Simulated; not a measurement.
Geometry relaxation of PbAsI5 (part 1 of 2)

PbAsI5 (7 atoms in the cell), computed with DFT, PBEsol, plane waves, PAW, no spin polarisation.

The structure was built on a prototype by a generator; it need not be a known phase.

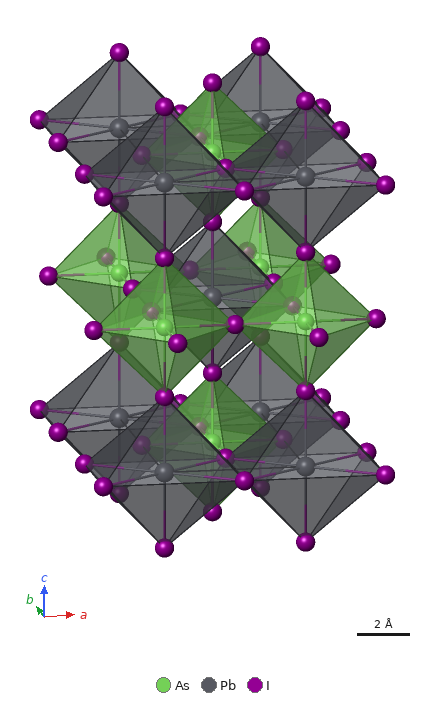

Figure 1. The starting structure (polyhedral view of the cell 2 times as large as that of the calculation, set on its symmetry axes, seen slightly off an axis; polyhedra are completed across the faces of the cell). An atom can appear more than once, as a periodic image.

## Input file
```yaml
crystal:
  lattice:
    - [-2.81043604, 4.83453432, 5.82344322]
    - [2.81043604, -4.83453432, 5.82344322]
    - [2.81043604, 4.83453432, -5.82344322]
  atoms:
    - { symbol: As, position: [0.5, 0.5, 0.0] }
    - { symbol: Pb, position: [0.0, 0.0, 0.0] }
    - { symbol: I, position: [0.79179722, 0.5, 0.29179722] }
    - { symbol: I, position: [0.20820278, 0.5, 0.70820278] }
    - { symbol: I, position: [0.26059961, 0.26059961, 0.0] }
    - { symbol: I, position: [0.73940039, 0.73940039, 0.0] }
    - { symbol: I, position: [0.5, 0.0, 0.5] }
kpoints:
  mp_grid: { grid: [4, 4, 4] }
hamiltonian:
  xc: pbesol
scf:
  occupations: { method: fermi_dirac, width: 0.03 }
relax:
  f_tol: 0.01
  cell: {}
  max_steps: 120
output:
  write_density: true
  write_potential: true
  elf: true
  volumetric_format: npy
```

Run on 4 threads of Arm Neoverse N1, 98 GiB of memory available, shared host.

Launched with:
```bash
dft run input.yaml --threads 4 --pin off --max-ram 4608MiB --backend cpu --events-out ev --progress --plain --runs-dir out
```

## Log
```
Engine: dft, aarch64-unknown-linux-gnu
Pseudopotentials: kind: paw
Pseudopotential: As, paw, valence charge 15, recommended cutoff 420 eV (normal), As.paw
Pseudopotential: Pb, paw, valence charge 14, recommended cutoff 420 eV (normal), Pb.paw
Pseudopotential: I, paw, valence charge 17, recommended cutoff 420 eV (normal), I.paw
Functional definition: PBEsol
  exchange = pbesol_x
  correlation = pbesol_c
Crystal: 7 atoms, lattice volume = 316.496 Å³
Basis set: ecut = 420 eV, 6207 PW (Γ), exchange–correlation on 108×108×108 points (8 copies of the dense FFT grid, shifted against one another)
Bands: 69, of which v1, the nominal top of the filled ones, is band 57 counted from 1 (56 counted from 0)
Symmetry: 8 space group operations
Space group: Immm (ITA 71), of the structure as read, at distance tolerance 6.8e-5 Å
k-points: 18 of 64
Non-local potential: As, projectors of the file, l = 0: 2, l = 1: 2, l = 2: 3, l = 3: 1
Non-local potential: Pb, projectors of the file, l = 0: 2, l = 1: 2, l = 2: 2, l = 3: 2
Non-local potential: I, projectors of the file, l = 0: 2, l = 1: 2, l = 2: 2, l = 3: 2
PAW form: soft (Blöchl's): semilocal exchange-correlation on the pseudo side does not see the compensation charge
PAW frozen core: As, regenerated for the run's functional, and the local potential with it (the file was generated under x = pbe(κ = 0.804, μ = 0.2195149727645171), c = pbe(β = 0.06672455060314922))
PAW frozen core: Pb, regenerated for the run's functional, and the local potential with it (the file was generated under x = pbe(κ = 0.804, μ = 0.2195149727645171), c = pbe(β = 0.06672455060314922))
PAW frozen core: I, regenerated for the run's functional, and the local potential with it (the file was generated under x = pbe(κ = 0.804, μ = 0.2195149727645171), c = pbe(β = 0.06672455060314922))
PAW one-centre angular grid: As, 590 points (default); XC on 64 Gauss nodes
PAW one-centre angular grid: Pb, 590 points (default); XC on 64 Gauss nodes
PAW one-centre angular grid: I, 590 points (default); XC on 64 Gauss nodes
Initial density: superposition of atomic densities (neutral atoms: chi_scale 0, normalization atom), corrected by the library's trained network
Initial wavefunctions: pseudopotential atomic-orbital guess
Functional: x = pbesol(κ = 0.804, μ = 0.12345679012345678), c = pbesol(β = 0.046)
SCF iter   1: F=—  HF=-53730.694864 eV  |F-HF|=—  |Δ(HF+E_count)|=         —  Δρ=3.01e-3  dr2=7.55e-2  ethr=1.77e-3  ⟨swp⟩=8.7  Hψ=5587  notcnv=0  defer=16
preconditioner: auto → Resta (q_TF=auto, 2.301 Å⁻¹)  ε∞=2.7  [insulator: Δε(μ)=0.111 eV  Ē_g=11.678 eV  σ=0.030 eV  W_gap=0.72  n_scr=56 (ndim 8)  ℏωp=15.3 eV  f_vac=0.230  D(μ)=0.72/eV (n_scr^D=0)  ε∞_Penn≈2.7]
SCF iter   2: F=—  HF=-53730.678336 eV  |F-HF|=—  |Δ(HF+E_count)|=   1.65e-2  Δρ=1.43e-3  dr2=1.21e-2  ethr=6.63e-5  ⟨swp⟩=3.1  Hψ=2182  notcnv=0  defer=130
preconditioner: auto → LDOS  [metal: Δε(μ)=0.035 eV  Ē_g=11.663 eV  σ=0.030 eV  W_gap=0.28  n_scr=56 (ndim 8)  ℏωp=15.3 eV  f_vac=0.229  D(μ)=1.87/eV (n_scr^D=4)  β→1.0]
SCF iter   3: F=—  HF=-53730.677399 eV  |F-HF|=—  |Δ(HF+E_count)|=   9.37e-4  Δρ=5.64e-4  dr2=2.48e-3  ethr=1.06e-5  ⟨swp⟩=3.7  Hψ=2240  notcnv=0  defer=130
SCF iter   4: F=—  HF=-53730.676995 eV  |F-HF|=—  |Δ(HF+E_count)|=   4.04e-4  Δρ=1.46e-4  dr2=9.66e-5  ethr=2.17e-6  ⟨swp⟩=2.6  Hψ=2060  notcnv=0  defer=130
SCF iter   5: F=—  HF=-53730.676919 eV  |F-HF|=—  |Δ(HF+E_count)|=   7.62e-5  Δρ=5.82e-5  dr2=1.45e-5  ethr=8.47e-8  ⟨swp⟩=2.3  Hψ=2146  notcnv=0  defer=130
SCF iter   6: F=—  HF=-53730.676917 eV  |F-HF|=—  |Δ(HF+E_count)|=   1.61e-6  Δρ=1.18e-5  dr2=1.46e-6  ethr=1.27e-8  ⟨swp⟩=2.0  Hψ=2138  notcnv=0  defer=130
SCF iter   7: F=-53730.676917 eV  HF=-53730.676917 eV  |F-HF|=8.79e-9  |Δ(HF+E_count)|=   1.38e-7  Δρ=3.55e-6  dr2=3.16e-8  ethr=8.77e-11  ⟨swp⟩=7.1  Hψ=8508  notcnv=0
SCF 1 converged in 7 iterations: F = -53730.676917 eV  dr2 = 3.16e-8
  greatest PAW one-centre occupation: 0.999 electrons in one spin orbital (limit 2), on the As atom at site 0 (counted from 0), in its partial waves of l = 2
relax step   1: F+E_penalty+E_count = -53730.67691692 eV  Δ(F+E_penalty+E_count) = +0.000e0 eV  max|allowed force component| = 5.309e-1 eV/Å  Δτ_max = 0.0000 Å  P = -0.233 GPa  Ω = 316.496 Å³  (7 SCF iters, dr2 threshold 1.00e-7 eV, accepted)
Crystal: 7 atoms, lattice volume = 304.765 Å³
Basis set: ecut = 420 eV, 5989 PW (Γ), exchange–correlation on 108×108×108 points (8 copies of the dense FFT grid, shifted against one another)
Initial density: handed on by an earlier stage of this run
Initial wavefunctions: those handed on with the density
iter 1 solved again at ethr=2.40e-5 eV; its pass at ethr=3.10e-3 eV (dr2=2.73e-2 eV) is discarded
SCF iter   1: F=—  HF=-53730.819680 eV  |F-HF|=—  |Δ(HF+E_count)|=         —  Δρ=2.74e-3  dr2=2.73e-2  ethr=2.40e-5  ⟨swp⟩=3.4  Hψ=6810  notcnv=0
preconditioner: auto → LDOS  [metal: Δε(μ)=0.081 eV  Ē_g=11.704 eV  σ=0.030 eV  W_gap=0.48  n_scr=52 (ndim 8)  ℏωp=15.6 eV  f_vac=0.212  D(μ)=1.80/eV (n_scr^D=4)  β→1.0]
SCF iter   2: F=—  HF=-53730.817115 eV  |F-HF|=—  |Δ(HF+E_count)|=   2.56e-3  Δρ=1.22e-3  dr2=1.14e-2  ethr=2.40e-5  ⟨swp⟩=3.1  Hψ=2155  notcnv=0
SCF iter   3: F=—  HF=-53730.813611 eV  |F-HF|=—  |Δ(HF+E_count)|=   3.50e-3  Δρ=3.03e-4  dr2=7.39e-4  ethr=9.97e-6  ⟨swp⟩=3.0  Hψ=2074  notcnv=0  defer=22
SCF iter   4: F=—  HF=-53730.813452 eV  |F-HF|=—  |Δ(HF+E_count)|=   1.59e-4  Δρ=1.10e-4  dr2=1.29e-4  ethr=6.49e-7  ⟨swp⟩=2.7  Hψ=2288  notcnv=0  defer=22
SCF iter   5: F=—  HF=-53730.813344 eV  |F-HF|=—  |Δ(HF+E_count)|=   1.08e-4  Δρ=3.36e-5  dr2=4.53e-6  ethr=1.13e-7  ⟨swp⟩=2.2  Hψ=1495  notcnv=0  defer=22
SCF iter   6: F=-53730.813344 eV  HF=-53730.813344 eV  |F-HF|=3.32e-7  |Δ(HF+E_count)|=   3.34e-7  Δρ=1.05e-5  dr2=5.01e-7  ethr=6.14e-10  ⟨swp⟩=10.0  Hψ=9237  notcnv=0
SCF 2 converged in 6 iterations: F = -53730.813344 eV  dr2 = 5.01e-7
relax step   2: F+E_penalty+E_count = -53730.81334389 eV  Δ(F+E_penalty+E_count) = -1.364e-1 eV  max|allowed force component| = 1.347e-1 eV/Å  Δτ_max = 0.1793 Å  P = -0.053 GPa  Ω = 304.765 Å³  energy of the carried Pulay correction = +1.310e-3 eV  (6 SCF iters, dr2 threshold 7.00e-7 eV, accepted)
Crystal: 7 atoms, lattice volume = 305.000 Å³
Basis set: ecut = 420 eV, 5997 PW (Γ), exchange–correlation on 108×108×108 points (8 copies of the dense FFT grid, shifted against one another)
iter 1 solved again at ethr=6.07e-7 eV; its pass at ethr=3.10e-3 eV (dr2=6.93e-4 eV) is discarded
SCF iter   1: F=—  HF=-53730.817810 eV  |F-HF|=—  |Δ(HF+E_count)|=         —  Δρ=3.81e-4  dr2=6.98e-4  ethr=6.07e-7  ⟨swp⟩=3.0  Hψ=6088  notcnv=0
preconditioner: auto → LDOS  [insulator: Δε(μ)=0.098 eV  Ē_g=11.697 eV  σ=0.030 eV  W_gap=0.55  n_scr=52 (ndim 8)  ℏωp=15.6 eV  f_vac=0.214  D(μ)=1.73/eV (n_scr^D=4)  ε∞_Penn≈2.8  β→1.0]
SCF iter   2: F=—  HF=-53730.817934 eV  |F-HF|=—  |Δ(HF+E_count)|=   1.24e-4  Δρ=3.23e-4  dr2=1.18e-3  ethr=6.07e-7  ⟨swp⟩=2.9  Hψ=2162  notcnv=0
SCF iter   3: F=—  HF=-53730.817664 eV  |F-HF|=—  |Δ(HF+E_count)|=   2.70e-4  Δρ=7.82e-5  dr2=5.54e-5  ethr=6.07e-7  ⟨swp⟩=2.2  Hψ=2053  notcnv=0
SCF iter   4: F=—  HF=-53730.817650 eV  |F-HF|=—  |Δ(HF+E_count)|=   1.35e-5  Δρ=2.17e-5  dr2=1.77e-6  ethr=4.86e-8  ⟨swp⟩=2.0  Hψ=2280  notcnv=0
SCF iter   5: F=-53730.817650 eV  HF=-53730.817650 eV  |F-HF|=7.98e-9  |Δ(HF+E_count)|=   6.31e-7  Δρ=4.45e-6  dr2=4.89e-8  ethr=6.14e-10  ⟨swp⟩=10.0  Hψ=9039  notcnv=0
SCF 3 converged in 5 iterations: F = -53730.817650 eV  dr2 = 4.89e-8
  Residual-converged pass: ⟨swp⟩=1.1  Hψ=1315  notcnv=0  max |occ|·‖R‖ = 6.9e-9 eV (tolerance 1.0e-8 eV)  dr2=4.89e-8  dr2_onsite=5.62e-9  max |Δocc| = 1.4e-11
relax step   3: F+E_penalty+E_count = -53730.81764984 eV  Δ(F+E_penalty+E_count) = -4.306e-3 eV  max|allowed force component| = 2.307e-2 eV/Å  Δτ_max = 0.0145 Å  P = -0.047 GPa  Ω = 305.000 Å³  energy of the carried Pulay correction = +1.283e-3 eV  (5 SCF iters, dr2 threshold 7.00e-7 eV, accepted)
Crystal: 7 atoms, lattice volume = 304.287 Å³
Basis set: ecut = 420 eV, 5973 PW (Γ), exchange–correlation on 108×108×108 points (8 copies of the dense FFT grid, shifted against one another)
iter 1 solved again at ethr=1.08e-7 eV; its pass at ethr=3.10e-3 eV (dr2=1.23e-4 eV) is discarded
SCF iter   1: F=—  HF=-53730.818160 eV  |F-HF|=—  |Δ(HF+E_count)|=         —  Δρ=1.17e-4  dr2=1.15e-4  ethr=1.08e-7  ⟨swp⟩=3.1  Hψ=5456  notcnv=0
preconditioner: auto → LDOS  [insulator: Δε(μ)=0.103 eV  Ē_g=11.704 eV  σ=0.030 eV  W_gap=0.59  n_scr=52 (ndim 8)  ℏωp=15.6 eV  f_vac=0.213  D(μ)=1.75/eV (n_scr^D=4)  ε∞_Penn≈2.8  β→1.0]
SCF iter   2: F=—  HF=-53730.818147 eV  |F-HF|=—  |Δ(HF+E_count)|=   1.30e-5  Δρ=7.03e-5  dr2=3.40e-5  ethr=1.01e-7  ⟨swp⟩=2.0  Hψ=1568  notcnv=0
SCF iter   3: F=—  HF=-53730.818145 eV  |F-HF|=—  |Δ(HF+E_count)|=   2.29e-6  Δρ=2.89e-5  dr2=6.79e-6  ethr=2.98e-8  ⟨swp⟩=2.0  Hψ=2265  notcnv=0
SCF iter   4: F=—  HF=-53730.818056 eV  |F-HF|=—  |Δ(HF+E_count)|=   8.90e-5  Δρ=1.05e-5  dr2=5.90e-7  ethr=5.96e-9  ⟨swp⟩=2.0  Hψ=2257  notcnv=0
SCF iter   5: F=—  HF=-53730.818056 eV  |F-HF|=—  |Δ(HF+E_count)|=   1.42e-7  Δρ=3.08e-6  dr2=6.82e-8  ethr=5.18e-10  ⟨swp⟩=2.0  Hψ=2036  notcnv=0
SCF iter   6: F=-53730.818056 eV  HF=-53730.818056 eV  |F-HF|=1.67e-10  |Δ(HF+E_count)|=   9.55e-9  Δρ=9.29e-7  dr2=2.23e-9  ethr=2.92e-11  ⟨swp⟩=8.9  Hψ=7543  notcnv=0
SCF 4 converged in 6 iterations: F = -53730.818056 eV  dr2 = 2.23e-9
relax step   4: F+E_penalty+E_count = -53730.81805574 eV  Δ(F+E_penalty+E_count) = -4.059e-4 eV  max|allowed force component| = 6.887e-3 eV/Å  Δτ_max = 0.0013 Å  P = -0.001 GPa  Ω = 304.287 Å³  energy of the carried Pulay correction = +1.364e-3 eV  (6 SCF iters, dr2 threshold 3.33e-8 eV, accepted)
Initial wavefunctions: pseudopotential atomic-orbital guess (no wavefunctions were taken with the density)
iter 1 solved again at ethr=4.58e-7 eV; its pass at ethr=3.10e-3 eV (dr2=5.22e-4 eV) is discarded
SCF iter   1: F=—  HF=-53730.811581 eV  |F-HF|=—  |Δ(HF+E_count)|=         —  Δρ=1.88e-4  dr2=4.55e-6  ethr=4.58e-7  ⟨swp⟩=3.7  Hψ=8973  notcnv=0
preconditioner: auto → LDOS  [insulator: Δε(μ)=0.104 eV  Ē_g=11.707 eV  σ=0.030 eV  W_gap=0.58  n_scr=52 (ndim 8)  ℏωp=15.6 eV  f_vac=0.212  D(μ)=1.72/eV (n_scr^D=4)  ε∞_Penn≈2.8  β→1.0]
SCF iter   2: F=—  HF=-53730.816711 eV  |F-HF|=—  |Δ(HF+E_count)|=   5.13e-3  Δρ=1.75e-5  dr2=2.74e-6  ethr=3.99e-9  ⟨swp⟩=3.1  Hψ=2681  notcnv=0
SCF iter   3: F=—  HF=-53730.816698 eV  |F-HF|=—  |Δ(HF+E_count)|=   1.40e-5  Δρ=1.11e-5  dr2=2.53e-7  ethr=2.41e-9  ⟨swp⟩=2.2  Hψ=2014  notcnv=0
SCF iter   4: F=—  HF=-53730.816713 eV  |F-HF|=—  |Δ(HF+E_count)|=   1.51e-5  Δρ=4.61e-6  dr2=2.22e-7  ethr=2.22e-10  ⟨swp⟩=2.3  Hψ=2282  notcnv=0
SCF iter   5: F=—  HF=-53730.816713 eV  |F-HF|=—  |Δ(HF+E_count)|=   1.55e-7  Δρ=1.52e-6  dr2=1.78e-8  ethr=1.95e-10  ⟨swp⟩=2.0  Hψ=2270  notcnv=0
SCF iter   6: F=—  HF=-53730.816713 eV  |F-HF|=—  |Δ(HF+E_count)|=   7.02e-9  Δρ=3.17e-7  dr2=3.14e-10  ethr=1.56e-11  ⟨swp⟩=2.0  Hψ=2268  notcnv=0
SCF iter   7: F=-53730.816713 eV  HF=-53730.816713 eV  |F-HF|=2.84e-10  |Δ(HF+E_count)|=   8.65e-9  Δρ=8.14e-8  dr2=1.92e-11  ethr=1.00e-12  ⟨swp⟩=8.6  Hψ=6492  notcnv=0
SCF 5 converged in 7 iterations: F = -53730.816713 eV  dr2 = 1.92e-11
relax step   5: F+E_penalty+E_count = -53730.81671277 eV  Δ(F+E_penalty+E_count) = +1.343e-3 eV  max|allowed force component| = 6.868e-3 eV/Å  Δτ_max = 0.0000 Å  P = -0.001 GPa  Ω = 304.287 Å³  stress off target by 2.38e-2 GPa  SCF on the basis re-selected at this cell (its energy is not comparable with the rows above)  (7 SCF iters)
```

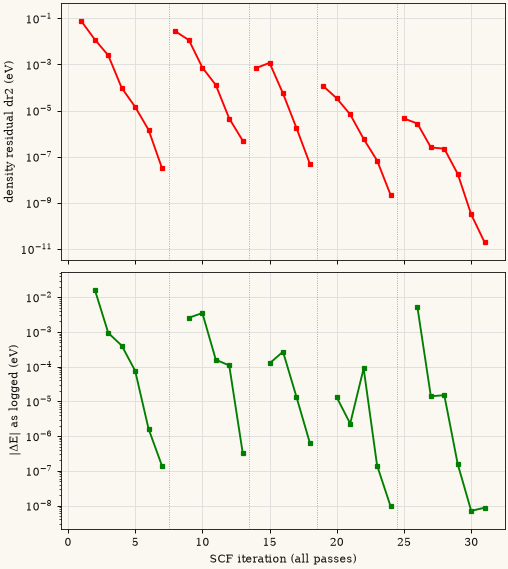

Figure 2. Convergence of the self-consistent field: density residual dr2 and size of the energy change against the SCF iteration. The dotted lines part the SCF passes of the relaxation: geometry steps, rejected trials and re-solves on a re-selected basis. The 5 passes take 5 to 7 iterations each, 31 in all.

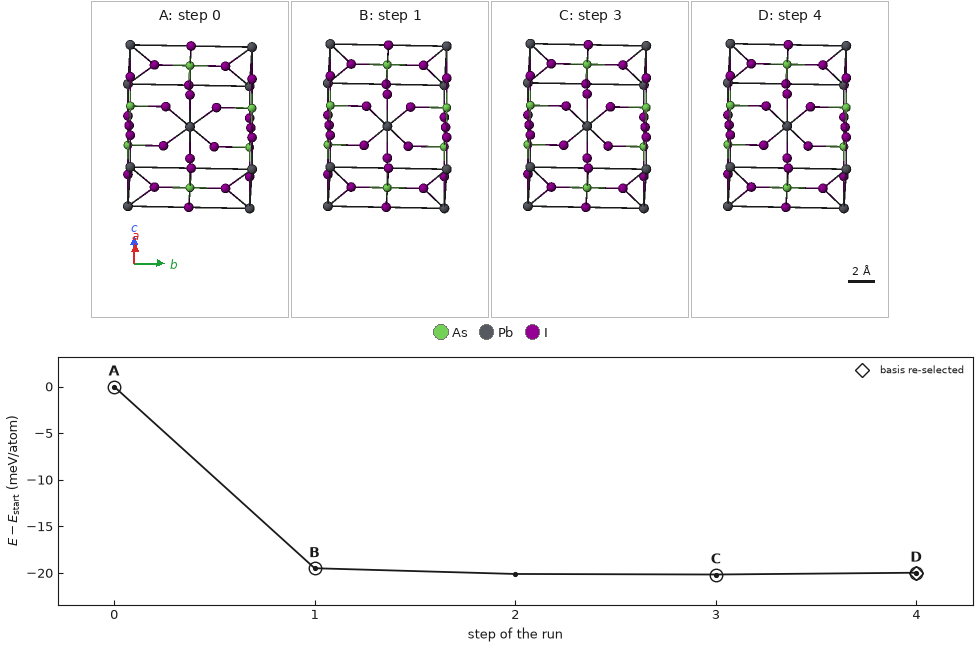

Figure 3. Frames of the relaxation (ball-and-stick view of the cell 2 times as large as that of the calculation, set on its symmetry axes, seen at an oblique angle) above the curves, on which the letters mark them (the first geometry is step 0 here and step 1 in the log).

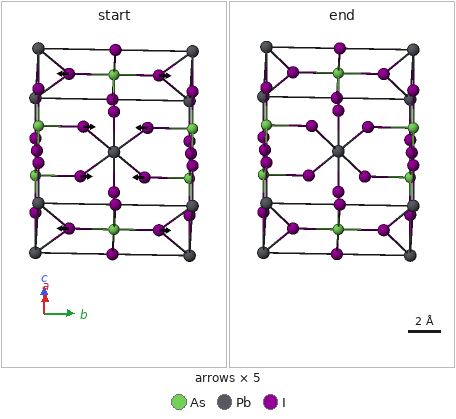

Figure 4. Before (left) and after (right) the relaxation, at one scale (ball-and-stick view of the cell 2 times as large as that of the calculation, set on its symmetry axes, seen at an oblique angle). The black arrows give the displacements (without the part carried along by the change of the cell), magnified 5 times. After 3 geometry steps the energy has fallen by 20.2 meV per atom. The largest force component goes from 0.53 to 0.0069 eV/Å. Pressure: −0.23 GPa at the start and 0.00 GPa at the end. The largest moves relative to the cell, 0.16 Å, are those of I3 and I4. As and Pb stay in place. The drawn cell changes as follows: a 5.621 → 5.618 Å (−0.1 %), b 9.669 → 9.213 Å (−4.7 %), c 11.647 → 11.759 Å (+1.0 %); the volume changes by −3.9 %. Among the contacts that change: Pb2–I3 3.457 → 3.315 Å, As1–I5 2.788 → 2.820 Å, As1–I3 2.821 → 2.845 Å, Pb2–I5 3.035 → 3.059 Å. Among the angles that change: I3–Pb2–I3 108.8° → 115.8°, Pb2–I3–Pb2 108.8° → 115.8°, I3–Pb2–I4 71.2° → 64.2°. The space group stays Immm (No. 71). A last SCF at the same geometry on a re-selected plane-wave basis shifts the energy by +0.2 meV per atom. (Atoms are counted from 1 in the order of the input.)

```
basis re-selected at this cell: Δ(F+E_penalty+E_count) = +1.343e-3 eV, ΔP = -0.000 GPa vs the last step (what re-selecting the basis moved, of the pressure what is left beyond the Pulay correction that the steps carried, after the strain that the cell walked since its last selection, with what the two solves' SCF thresholds leave and, on support functions, any second-order correction that the steps lacked; it is no measure of the basis error at this ecutwfc). This SCF's stress stands 2.38e-2 GPa from its target on what of the cell is left free (relax.cell.stress_tol is 5.00e-2 GPa) and its largest allowed force component is 6.87e-3 eV/Å (relax.f_tol is 1.00e-2 eV/Å): within both
SCF converged after 7 iterations
Free energy (F): -53730.816713 eV
Harris-Foulkes:  -53730.816713 eV  (|F-HF|=2.84e-10)
Internal energy: -53730.811590 eV  (E = F + TS)
E sigma→0 (E₀):  -53730.814151 eV
Entropy (-TS):   -0.005123 eV (-0.732 meV/atom)
Fermi energy:    4.216976 eV
--- Per-component energies (eV) ---
  E_band       = -2472.181226
  E_kinetic    = 1332.557481
  E_local      = -15388.878728  (includes V_loc(G=0)·N_el)
  E_nonlocal   = -762.078882
  E_hartree    = 7688.179757
  E_xc         = -931.135101
  E_vxc        = -850.451100  (∫ρ·V_xc dr)
  E_paw        = -35725.849324  (= ΣΔE_a)
  E_vpaw       = -2179.689468  (= ΣTr[D̂ρ^β])
  E_aug_tail   = 0.000087  (compensation charges beyond the density's cutoff)
  E_ewald      = -9946.696135
  E_core_change = 3.089256  (= ΣΔE_core)
  E_smearing   = -0.005123  (= −TS)
  E_closure    = 0.000000  (closes the sum)
  Σ components = -53730.816713   (vs F -53730.816713, Δ=0.00e0)
```

Cost: the PBEsol relaxation behind this (7 atoms in its input) took 68 s of wall time on 4 threads of Arm Neoverse N1. The machine was shared, so the time is rough. The program was a development build.
